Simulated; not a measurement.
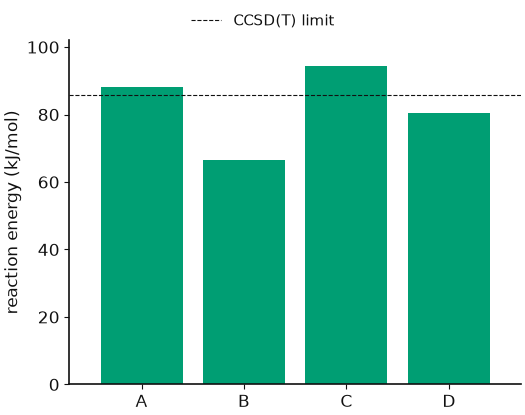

Electronic reaction energy of CH₆BClSSi (BS[SiH](C)Cl) + H₂ ([H][H]) → CH₇BSSi (BS[SiH2]C) + HCl (Cl) (SMILES in brackets) at several levels (functionals in def2-TZVPP unless a basis is named), isolated molecules at PBE0-D4 triple-zeta geometries, minima by their frequencies, no zero-point or thermal terms. The line is frozen-core CCSD(T) at the basis limit (MP2 extrapolated from triple and quadruple zeta, plus CCSD(T) less MP2 in a smaller set). B2PLYP holds a correlation term that converges slowly with the basis, so part of the distance to the limit is basis error. No dispersion term is added to B2PLYP. The distance of MP2/def2-QZVPP to the limit includes basis error. The limit lies 6.1 kJ/mol from CCSD(T)/def2-TZVPP, so the line itself is uncertain by a part of that.

The letters stand for B2PLYP, HF/def2-limit, MP2/def2-QZVPP and r2SCAN0-D4. Which is which?

Answer. A: r2SCAN0-D4 (88.1 kJ/mol); B: HF/def2-limit (66.4 kJ/mol); C: MP2/def2-QZVPP (94.5 kJ/mol); D: B2PLYP (80.4 kJ/mol).

Known limits of this run: one conformer of each flexible molecule.
